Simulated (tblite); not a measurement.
**Molecular dynamics, with input and output: C4H2F2N2**

- system: C4H2F2N2 (2,6-difluoropyrazine), SMILES Fc1cncc(F)n1
- method: GFN2-xTB Langevin dynamics, gas phase (tblite 0.8.0)

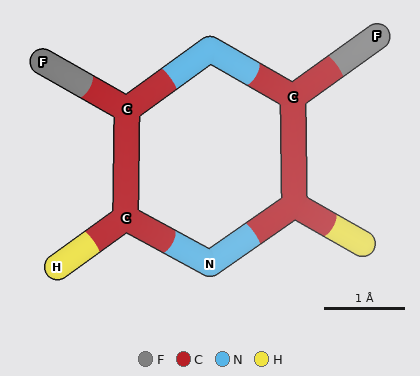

Fig. 1: The input geometry (stick view, seen at a tilt).

## Input file
```
{"job": {"dt": 1.5, "steps": 8000, "equilibration": 400, "friction": 0.005, "h_mass": 4.0, "temperature": 800, "xc": "GFN2-xTB", "basis": "xTB", "kind": "md"}, "charge": 0, "multiplicity": 1}
F     -2.242224    -1.361064     0.119032
C     -1.112768    -0.665132     0.052595
C     -1.134212     0.723783    -0.031043
N      0.001373     1.397694    -0.091530
C      1.139215     0.725081    -0.072354
C      1.121940    -0.664102     0.007789
F      2.253290    -1.359867     0.024493
N      0.005709    -1.359060     0.071021
H     -2.052957     1.289409    -0.048971
H      2.056164     1.291875    -0.121142
```

The first line tells a small driver script what to run in tblite; the rest is the geometry in Å.

Launch command:
```bash
OMP_NUM_THREADS=1 python <driver script> task.json out
```

## Output
```
t/fs     T/K   E - E0/eV
     0.0    885.0     0.0000
   525.0    499.3     0.8583
  1050.0    632.1     0.6465
  1575.0    715.7     0.6480
  2100.0    658.8     0.8804
  2625.0    831.3     0.7660
  3150.0    817.3     0.7071
  3675.0    877.8     0.8356
  4200.0    657.0     0.6820
  4725.0    465.6     0.6540
  5250.0    658.5     1.7175
  5775.0   1082.9     1.0425
  6300.0    669.5     1.4389
  6825.0    700.1     0.9346
  7350.0   1293.8     1.1197
  7875.0    884.6     1.1746
  8400.0    786.2     0.5613
  8925.0    734.7     0.8616
  9450.0    963.9     0.6521
  9975.0   1053.2     0.8119
 10500.0    711.3     0.6785
 11025.0    633.6     1.2494
 11550.0    483.3     0.7752
 12075.0    645.6     0.8706
 12600.0    899.4     1.2649
```

## Trajectory as extended XYZ (Å, eV, eV/Å), 25 frames, from step=0 to step=8400
```
10
Properties=species:S:1:pos:R:3:forces:R:3 step=0 time_fs=0.0 energy=-676.87798 temperature=885.0
F    -2.2422   -1.3611    0.1190    0.0010  -0.0010  -0.0030
C    -1.1128   -0.6651    0.0526    0.0000   0.0000   0.0010
C    -1.1342    0.7238   -0.0310   -0.0010   0.0020   0.0010
N     0.0014    1.3977   -0.0915    0.0010   0.0010   0.0000
C     1.1392    0.7251   -0.0724   -0.0010   0.0000  -0.0020
C     1.1219   -0.6641    0.0078    0.0000  -0.0030   0.0010
F     2.2533   -1.3599    0.0245    0.0020   0.0010   0.0010
N     0.0057   -1.3591    0.0710   -0.0010  -0.0020   0.0010
H    -2.0530    1.2894   -0.0490   -0.0010   0.0020   0.0010
H     2.0562    1.2919   -0.1211    0.0000   0.0000  -0.0010
10
Properties=species:S:1:pos:R:3:forces:R:3 step=350 time_fs=525.0 energy=-676.01966 temperature=499.3
F    -1.5886    2.0015    1.0220   -1.0180   0.0510  -0.2530
C    -0.8331    1.0418    0.5078   -1.2810   1.3490  -3.0430
C    -0.7439    0.7450   -0.8649    0.1280   0.1920  -1.4890
N     0.2772   -0.0073   -1.3176   -2.4780   1.5140   1.2580
C     1.1079   -0.4328   -0.3845    0.9140  -1.3490  -2.5330
C     1.0866   -0.1534    0.9026   -2.7340   2.2260   2.3300
F     1.9202   -0.3738    1.8842    0.6760  -0.5970   0.0130
N     0.0438    0.6302    1.2692    3.6750  -1.6360   4.2970
H    -1.3993    1.2346   -1.5928    0.2220  -0.4620   0.1780
H     1.8113   -1.0594   -0.8014    1.8970  -1.2870  -0.7580
10
Properties=species:S:1:pos:R:3:forces:R:3 step=700 time_fs=1050.0 energy=-676.23153 temperature=632.1
F    -0.7319    3.7392    0.0099   -2.5000   2.1670  -0.4910
C     0.2954    3.0007   -0.0306    1.2250  -0.9500   0.0570
C     1.0326    2.8043   -1.1911   -0.5320   1.0460  -2.4200
N     2.1524    2.1216   -1.1899   -0.5840  -0.0430  -0.7670
C     2.3486    1.4213   -0.1175    0.4320  -0.2110   1.5200
C     1.5524    1.5240    1.0119   -1.7170  -0.3590   0.6540
F     1.6304    0.4941    1.9035   -0.0130   1.3700  -0.2460
N     0.5179    2.4125    1.1145    2.4270  -2.4120   0.0170
H     0.7110    3.1381   -2.2400    0.3290  -0.0150   1.7840
H     3.1521    0.7416   -0.0806    0.9320  -0.5940  -0.1090
10
Properties=species:S:1:pos:R:3:forces:R:3 step=1050 time_fs=1575.0 energy=-676.22994 temperature=715.7
F    -0.1875    2.9109    0.5309   -0.5810   0.0290  -0.4680
C     0.9959    2.3799    0.8097   -0.2170   1.2870  -0.6730
C     2.1188    2.9100    0.1249   -1.2210  -1.1850   1.6030
N     3.2698    2.3356    0.4617    0.1290   1.2740  -0.6570
C     3.2878    1.5698    1.4978    0.0770  -2.0950   2.6040
C     2.1416    1.2055    2.2815    0.3430   0.1140   0.4620
F     2.1678    0.6418    3.5706    0.2450   0.7790  -2.5340
N     0.9559    1.5572    1.8230    0.7290  -0.1460   0.6550
H     1.9702    3.8101   -0.4428    0.4950  -0.2910  -0.5100
H     4.2297    1.1575    1.8678    0.0000   0.2360  -0.4830
10
Properties=species:S:1:pos:R:3:forces:R:3 step=1400 time_fs=2100.0 energy=-675.99756 temperature=658.8
F     0.3135    4.1443    0.7209   -1.7000   0.6040  -0.8870
C     1.5358    3.7796    0.9741   -0.5160   0.8010   0.1600
C     2.5581    4.6835    0.7700   -1.7080   1.3450   0.0100
N     3.7268    4.3816    1.2201    1.9460  -2.8030   0.5110
C     3.9192    3.1082    1.6797   -2.1780   0.3760   1.2700
C     2.7194    2.2536    2.0472    4.1980   2.2160  -2.0030
F     2.7047    1.0731    2.5730    0.8810  -0.9670   0.8680
N     1.5902    2.6510    1.6076   -1.4540  -0.1570  -0.0810
H     2.2945    5.7177    0.4561    0.5530  -0.8880  -0.0020
H     4.9398    2.9674    1.9821   -0.0210  -0.5260   0.1540
10
Properties=species:S:1:pos:R:3:forces:R:3 step=1750 time_fs=2625.0 energy=-676.11196 temperature=831.3
F     1.7194    4.9536    0.6216   -0.7900   0.9260  -0.5800
C     2.4009    4.0773    1.3020   -0.0130   0.5400   0.4330
C     2.8422    4.2652    2.5975   -1.5140   1.5020   1.7600
N     3.8779    3.6115    2.9543    2.4520  -1.9280   0.5410
C     4.3322    2.6030    2.2421    0.6080  -0.7210   0.2490
C     3.5481    2.1530    1.1808    1.6120   1.2440   2.0270
F     3.6167    0.9695    0.7294    0.1480  -2.4750  -1.2800
N     2.7844    3.0247    0.6732   -2.3440   0.1940  -2.4730
H     2.4642    4.7778    3.5021   -0.3780   0.4110  -1.2480
H     5.2339    2.0541    2.4512    0.2200   0.3080   0.5720
10
Properties=species:S:1:pos:R:3:forces:R:3 step=2100 time_fs=3150.0 energy=-676.17092 temperature=817.3
F     1.8822    3.8662    1.0786   -0.8720   0.2110   0.5500
C     3.1245    3.5156    1.3352    0.3660   0.3340  -2.2390
C     4.0915    4.5123    1.5596    0.8440  -2.5010   0.4420
N     5.3655    4.0844    1.5703   -0.2260   0.2360  -0.1610
C     5.6833    2.8302    1.2566    2.3740   1.1480   1.0370
C     4.6476    1.9863    0.9285    2.1330  -3.6050   0.0160
F     4.8548    0.6142    0.7245    0.2850   1.5720  -0.0550
N     3.4186    2.2809    0.8824   -1.9650   2.1220   1.1290
H     3.9308    5.4974    1.9113   -0.3120   0.5640   0.0060
H     6.8470    2.6447    1.4242   -2.6270  -0.0830  -0.7240
10
Properties=species:S:1:pos:R:3:forces:R:3 step=2450 time_fs=3675.0 energy=-676.04234 temperature=877.8
F     3.6550    2.8905    3.7105    0.3840  -0.1870  -0.0140
C     4.4332    2.4250    2.7219   -0.2200   2.4600  -0.6930
C     5.5533    3.1849    2.2690   -0.1180  -0.1860  -0.3620
N     6.2785    2.6482    1.2985   -2.1760  -1.3200  -1.1890
C     5.7275    1.5644    0.6503    3.6200   0.6220  -1.3240
C     4.5206    0.9895    0.9892    1.6580  -0.1750  -1.1280
F     4.0665   -0.0964    0.3453   -0.2330   0.7790   0.2490
N     3.8840    1.5213    1.9757   -1.4810  -1.2130   1.8390
H     5.7735    4.2580    2.4054    0.0090  -0.9350   0.9370
H     6.4177    1.2599   -0.2443   -1.4430   0.1570   1.6830
10
Properties=species:S:1:pos:R:3:forces:R:3 step=2800 time_fs=4200.0 energy=-676.19602 temperature=657.0
F     2.7361    1.3106    0.8278   -0.7650   0.9320   0.4340
C     3.9595    0.8797    1.0313   -0.6700  -2.5110  -1.5120
C     4.8093    1.3990    1.9606    2.3100  -0.8050  -0.8160
N     6.0691    0.9035    2.0914   -2.0950  -2.1790  -1.9510
C     6.2522   -0.2044    1.2968    1.8040   1.0210   0.5150
C     5.4172   -0.6948    0.2766   -1.6060   1.7330   2.2180
F     5.8147   -1.6633   -0.5068   -0.2530  -0.1000  -0.1830
N     4.1610   -0.1912    0.2522    1.9020  -0.1510  -0.3940
H     4.5407    2.3298    2.3060   -0.1770   1.6850   1.4380
H     7.2529   -0.6672    1.3418   -0.4500   0.3740   0.2500
10
Properties=species:S:1:pos:R:3:forces:R:3 step=3150 time_fs=4725.0 energy=-676.22400 temperature=465.6
F     4.3070    0.5882    1.1170   -1.3370   0.5790   0.6490
C     5.3950   -0.0152    0.7569    1.5470   0.8170  -1.0770
C     6.5343    0.8403    0.4046   -2.1150  -1.4210   1.2370
N     7.5878    0.1660    0.0265    0.1800   2.0910   0.0330
C     7.4730   -1.0981   -0.0613    0.8160  -3.4540  -0.6870
C     6.3753   -1.9355    0.2006    0.7590   1.9050   0.5270
F     6.3793   -3.2331    0.1955    0.3140  -0.9100  -0.3640
N     5.3060   -1.3466    0.6568   -0.7830   1.9420   0.3300
H     6.6561    1.9129    0.5697   -0.5550  -0.5360  -0.1220
H     8.3841   -1.5326   -0.3477    1.1750  -1.0130  -0.5270
10
Properties=species:S:1:pos:R:3:forces:R:3 step=3500 time_fs=5250.0 energy=-675.16045 temperature=658.5
F     5.3730    0.0716    2.0277    0.0540   0.1490  -0.8770
C     6.3866   -0.2634    1.1843   -0.4680   1.6630   1.5110
C     6.3618    0.0595   -0.1415    0.3530  -1.1570  -1.1880
N     7.5456   -0.3178   -0.9226   -5.5660   3.1740   0.0950
C     8.3762   -0.9360   -0.2373    2.5680  -1.5260  -0.6970
C     8.2294   -1.3192    1.1089    1.0350   0.9750  -0.7100
F     9.1825   -2.2067    1.2616    0.6530  -0.8930   2.6590
N     7.4061   -0.7132    1.9307    0.5750  -2.4720  -1.0920
H     5.3185    0.3923   -0.4699    2.0930  -0.3030  -0.3990
H     9.3284   -1.2732   -0.7727   -1.2970   0.3890   0.6980
10
Properties=species:S:1:pos:R:3:forces:R:3 step=3850 time_fs=5775.0 energy=-675.83553 temperature=1082.9
F     6.5774    1.9354    1.0533   -0.0060   0.2460  -0.2170
C     7.4084    0.9218    0.8997    0.4700  -1.1300  -2.9030
C     7.7792    0.5258   -0.5288   -0.4880   0.2450   2.5150
N     8.4909   -0.5866   -0.7942   -1.2940   2.5270   0.8290
C     8.9337   -1.2045    0.2755   -0.3860   0.2130   2.9030
C     8.6259   -0.7989    1.6693   -1.1930   2.3180  -3.3440
F     9.3450   -1.3621    2.5786    0.0740  -0.4180   1.2810
N     7.7702    0.3147    1.9879    2.8200  -3.4220  -1.3460
H     7.4225    1.2480   -1.2669    0.2770  -0.7290  -0.0230
H     9.5944   -2.0508    0.0930   -0.2760   0.1510   0.3060
10
Properties=species:S:1:pos:R:3:forces:R:3 step=4200 time_fs=6300.0 energy=-675.43911 temperature=669.5
F     6.3707    1.4138    2.4399    0.7510   0.8430   1.1690
C     7.7307    1.5867    2.4440   -1.4100  -1.6540  -3.4590
C     8.2703    1.5267    1.1354    4.2270  -1.3400   0.4280
N     9.5185    0.9812    1.0801    0.4260   0.2520  -0.0570
C    10.3953    0.5663    2.1158   -5.0550   2.7190  -1.0910
C     9.7969    0.8550    3.3207   -1.3990   0.1900   0.1440
F    10.4051    0.6752    4.5007   -0.3710   0.1660  -0.2980
N     8.4742    1.1780    3.3688    2.0910  -0.6590   3.6900
H     7.9382    1.7885    0.1561   -0.4880   0.2570  -0.0010
H    11.3818    0.3424    1.9187    1.2280  -0.7740  -0.5250
10
Properties=species:S:1:pos:R:3:forces:R:3 step=4550 time_fs=6825.0 energy=-675.94334 temperature=700.1
F     8.4993    1.5878    4.3107    0.1220  -0.0030  -1.1020
C     9.6582    1.3607    3.6744    1.8120  -0.0420   1.5300
C    10.1359    2.1421    2.5315    0.3080  -2.5760   1.0990
N    11.4453    2.0402    2.2165   -0.7620  -1.5290   1.3230
C    12.2292    1.1955    2.9670   -0.5990   0.6800  -0.6730
C    11.7190    0.4604    4.0154   -0.9180  -1.3070   2.4250
F    12.4618   -0.4128    4.8792   -0.9310   1.6850  -2.1310
N    10.4496    0.5491    4.4526    0.1560   1.8840  -2.7200
H     9.3550    2.4429    1.8169    0.9420   0.6130   0.4820
H    13.2643    1.0056    2.7065   -0.1310   0.5950  -0.2320
10
Properties=species:S:1:pos:R:3:forces:R:3 step=4900 time_fs=7350.0 energy=-675.75828 temperature=1293.8
F    11.3524    0.3914    5.8691   -1.1530  -0.6850   1.9990
C    11.9441    1.1126    5.0082    1.8120   1.0570  -3.0980
C    11.3427    2.1474    4.2560   -3.7350  -0.5430   2.3410
N    11.8369    2.8184    3.2772   -1.3240   1.6530   0.2910
C    12.9998    2.4733    2.9233    4.0500   0.8440  -1.9910
C    13.5196    1.3150    3.4842    1.6560  -0.3880   1.3610
F    14.6241    0.7626    3.0696    1.7050  -0.1050  -1.4120
N    13.1686    0.6886    4.5936   -2.8040   1.0670  -0.4020
H    10.3140    2.5531    4.4391    0.6520  -0.9640   0.5210
H    13.5962    3.2669    2.3231   -0.8610  -1.9370   0.3910
10
Properties=species:S:1:pos:R:3:forces:R:3 step=5250 time_fs=7875.0 energy=-675.70335 temperature=884.6
F    15.0852   -1.0444    3.3423    0.5620   1.6470  -0.6640
C    14.7469    0.3218    3.2739   -0.8400  -4.5780   1.5420
C    13.8338    0.5579    4.3057   -0.4130  -0.6560  -0.1890
N    13.2127    1.7090    4.4204    1.4260   1.0840  -1.9950
C    13.6376    2.5094    3.4124    0.0700  -0.6620  -0.9060
C    14.4132    2.1172    2.2691    0.1820   3.7760   1.5120
F    14.9427    3.0578    1.4171   -1.3680  -0.5840   0.6210
N    15.0456    1.0141    2.2399    1.2730  -2.1310  -0.7470
H    13.5403   -0.3158    4.8719    0.1140   0.3210   0.4830
H    13.4099    3.5168    3.3855   -1.0070   1.7850   0.3420
10
Properties=species:S:1:pos:R:3:forces:R:3 step=5600 time_fs=8400.0 energy=-676.31670 temperature=786.2
F    16.0793    0.9420    4.5397   -0.6670  -0.2240  -0.9050
C    15.1482    0.6326    3.6289   -0.7620   2.4100  -2.4340
C    14.2789   -0.4373    3.7739    1.6000  -1.7140   1.9380
N    13.3898   -0.8692    2.9232    0.0710   0.9480  -1.1310
C    13.2394   -0.0855    1.8264   -0.9720  -2.2340   2.3480
C    13.9258    1.0591    1.7774    2.0420   3.0060  -1.2940
F    13.6609    1.8803    0.7279    0.1900  -0.1660   0.4370
N    14.9426    1.4856    2.5322   -0.3820  -2.3850   2.3530
H    14.5356   -1.1187    4.6203   -0.6160   0.5090  -0.4510
H    12.4476   -0.3662    1.1929   -0.5040  -0.1510  -0.8620
10
Properties=species:S:1:pos:R:3:forces:R:3 step=5950 time_fs=8925.0 energy=-676.01635 temperature=734.7
F    16.5045    0.9993    4.9662    0.1100   0.1110   1.1840
C    15.2103    0.7665    4.8023    0.5170  -0.7770   0.1950
C    14.3082    0.1040    5.6017   -1.6470  -0.7120   0.6510
N    13.1132   -0.3637    5.1623    1.0440   1.1380  -1.7830
C    12.7985   -0.1379    3.8673    2.6030  -0.4480   1.7250
C    13.7812    0.5597    3.1382   -3.7280   1.8120  -1.7120
F    13.3920    1.2427    1.9942    0.0330  -1.1930   0.2620
N    14.8203    1.0883    3.6159    1.7430   0.5680  -0.9180
H    14.3458   -0.0665    6.6422    0.7150  -0.0280   0.9850
H    12.0267   -0.6914    3.4545   -1.3900  -0.4710  -0.5890
10
Properties=species:S:1:pos:R:3:forces:R:3 step=6300 time_fs=9450.0 energy=-676.22588 temperature=963.9
F    16.1365   -0.3115    4.0175   -0.1580  -0.9390  -0.2320
C    15.1665    0.5918    3.9869    1.7450   1.5500   0.9890
C    15.2173    1.5575    5.0180   -2.1160   0.7140   0.0400
N    14.5819    2.7366    4.7671    1.5670  -1.7850  -0.5410
C    14.1083    2.8857    3.5485   -1.1740   2.4030  -0.0870
C    13.8841    1.8573    2.6469   -1.2370   1.4740   0.0810
F    12.9843    1.9372    1.6364    0.9920  -0.0940   0.6040
N    14.5379    0.7964    2.8732    0.4490  -3.3760  -0.8350
H    15.5339    1.3360    6.0388    0.0050   0.2310  -0.5110
H    13.8325    3.8979    3.2282   -0.0740  -0.1790   0.4920
10
Properties=species:S:1:pos:R:3:forces:R:3 step=6650 time_fs=9975.0 energy=-676.06612 temperature=1053.2
F    15.2008    0.3542    1.6085    0.9430  -0.6920  -0.5220
C    14.4504    1.3959    1.8136   -0.1300   1.4140   0.5840
C    14.8941    2.5933    2.4051   -2.4370  -2.4190  -1.2540
N    14.0077    3.5164    2.5877   -1.4040   1.9980   0.9920
C    12.7050    3.3625    2.4866   -0.5250  -1.0250  -2.5490
C    12.2765    2.0765    1.9016   -0.2620   2.5610   1.5630
F    10.9518    1.7489    1.9539    1.4880   0.0270  -0.4940
N    13.1897    1.2431    1.5063   -1.4040  -1.1880   0.1150
H    15.7570    2.7265    2.8936    3.2660   0.4340   1.0430
H    12.0830    4.2890    2.4705    0.4650  -1.1110   0.5210
10
Properties=species:S:1:pos:R:3:forces:R:3 step=7000 time_fs=10500.0 energy=-676.19944 temperature=711.3
F    14.1152    3.1514    0.0729    0.1100   1.2140  -2.8630
C    13.8561    2.4516    1.0897    0.2250  -0.2990   4.1950
C    14.8875    2.3558    2.0818   -0.7230  -2.5730  -0.1420
N    14.6286    1.6185    3.1682    1.0580   0.7610   0.1230
C    13.3986    1.2199    3.5107    2.2150  -0.2860  -0.3620
C    12.4398    1.4638    2.5980    0.2890   1.8350  -2.3570
F    11.2232    1.2088    2.9020   -2.4450  -0.5760   0.0580
N    12.6289    2.1222    1.4115   -0.3060  -1.0510   0.9420
H    15.9383    2.4278    1.7948   -0.3940   0.5340   0.4130
H    13.3016    0.5513    4.3591   -0.0290   0.4400  -0.0090
10
Properties=species:S:1:pos:R:3:forces:R:3 step=7350 time_fs=11025.0 energy=-675.62854 temperature=633.6
F    14.4690    3.2193    1.0536   -1.6760   0.0720   0.6610
C    13.7248    3.2244    2.1933   -0.2530  -0.7390   0.0850
C    14.3059    3.7680    3.3025    2.9020  -0.0170   3.7110
N    13.8862    3.5846    4.5812   -1.0850  -0.0940  -1.5170
C    12.7479    2.8664    4.7494    3.0910   2.3810   3.2310
C    12.2635    2.3283    3.6725   -5.3400  -1.1260  -4.5500
F    10.9704    1.7003    3.7638    2.1280   0.5770  -0.1920
N    12.5472    2.6225    2.3995    1.2660  -0.9930  -0.2320
H    15.3707    4.0902    3.4502   -1.0260   0.3260  -1.1640
H    12.3803    2.8212    5.7623   -0.0070  -0.3870  -0.0340
10
Properties=species:S:1:pos:R:3:forces:R:3 step=7700 time_fs=11550.0 energy=-676.10278 temperature=483.3
F    15.2182    3.1706    1.9913    0.5080   0.2680   0.3090
C    14.2004    3.2248    2.8447    0.2680   1.6830  -1.3830
C    13.4365    4.3773    3.0124    0.9760   1.6860  -0.7100
N    12.2056    4.3259    3.4144    0.9260   1.6660  -0.2110
C    11.7367    3.2043    3.8311    1.4550  -1.5590   0.0100
C    12.5927    2.1168    3.8550   -0.9900  -1.7800   0.4060
F    12.1732    0.9060    4.3178    0.3030   0.8690  -0.0890
N    13.7715    2.1080    3.2802   -0.8410  -1.9190   0.8720
H    13.6882    5.4088    2.8374    0.8730   0.0090  -0.4960
H    10.8122    3.4481    4.1335   -3.4790  -0.9240   1.2930
10
Properties=species:S:1:pos:R:3:forces:R:3 step=8050 time_fs=12075.0 energy=-676.00742 temperature=645.6
F    15.4439    0.3670    3.6306   -1.0080   1.5630  -0.5530
C    14.4405    1.3173    3.4076    2.3460   0.4160   0.2790
C    14.6030    2.6361    2.8977    3.0240  -2.7980  -2.2950
N    13.6134    3.4252    2.9277   -0.2970   2.6380  -0.1410
C    12.5189    3.1427    3.4980   -3.8700  -1.7530   2.7950
C    12.2591    1.7486    3.9363    1.1830   2.7830  -1.2950
F    11.0111    1.3691    4.2117    0.9300  -0.3050   0.0720
N    13.3185    0.9619    3.8986   -2.8090  -1.2730   0.7960
H    15.3764    2.9401    2.1428   -0.2480  -0.4760   1.1230
H    11.7841    3.9396    3.8029    0.7480  -0.7960  -0.7810
10
Properties=species:S:1:pos:R:3:forces:R:3 step=8400 time_fs=12600.0 energy=-675.61307 temperature=899.4
F    14.4148   -0.1151    4.9544   -1.6370   0.3910  -0.9280
C    13.2443    0.4908    4.5277    1.2500   0.4700   0.4840
C    13.1478    1.9024    4.9107    1.4960  -3.4280   1.1830
N    12.0357    2.5386    4.6769    0.1680   0.3790  -0.5050
C    11.0641    1.8986    3.9528    0.8720   3.7120   2.2210
C    11.2577    0.5792    3.7663   -1.5320  -0.6110  -0.9380
F    10.1715   -0.0414    3.4251   -1.8270  -1.6260  -1.0820
N    12.2888   -0.2071    3.9316    1.9950   1.1800   1.3930
H    14.0457    2.0074    5.6662   -2.0200   1.2580  -1.4850
H    10.1550    2.5966    3.8862    1.2350  -1.7250  -0.3440
```

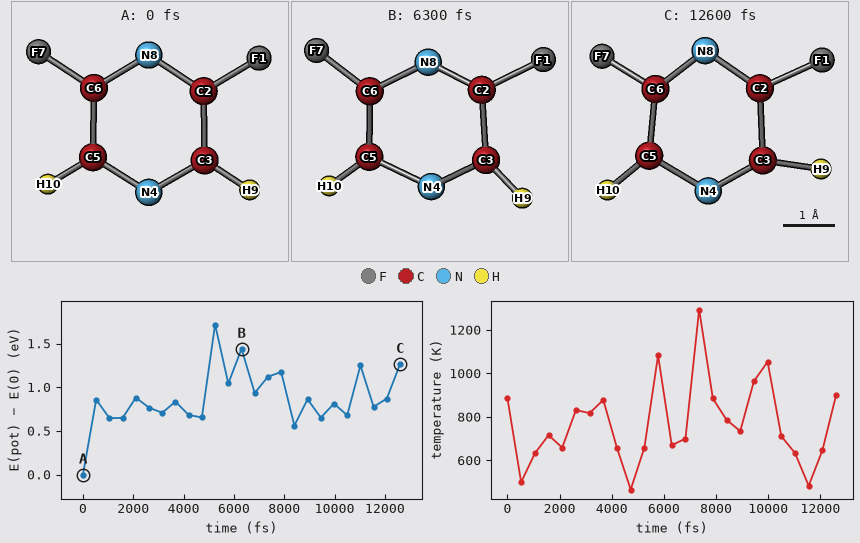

Fig. 2: Frames of the molecular dynamics (ball-and-stick, seen at a tilt) above the curves, on which the letters mark them. The trajectory kept here has 25 frames over 12600 fs. The temperature starts at 885 K, ranges from 466 to 1294 K and averages 805 K over the second half. The potential energy ends 1.265 eV above its first value. After an unweighted best fit of the last frame on the first, the root-mean-square displacement is 0.18 Å, and H9 has moved furthest (0.36 Å).

## Summary

- outcome: finished
- mean temperature over the second half: 805 K
- trajectory: 25 frames kept, 12600 fs
- hardware: 1 CPU thread, shared host
- wall time: 40 s
- peak memory: 0.39 GiB

Hardware used: one thread of Arm Neoverse V1. The machine was shared with other jobs.
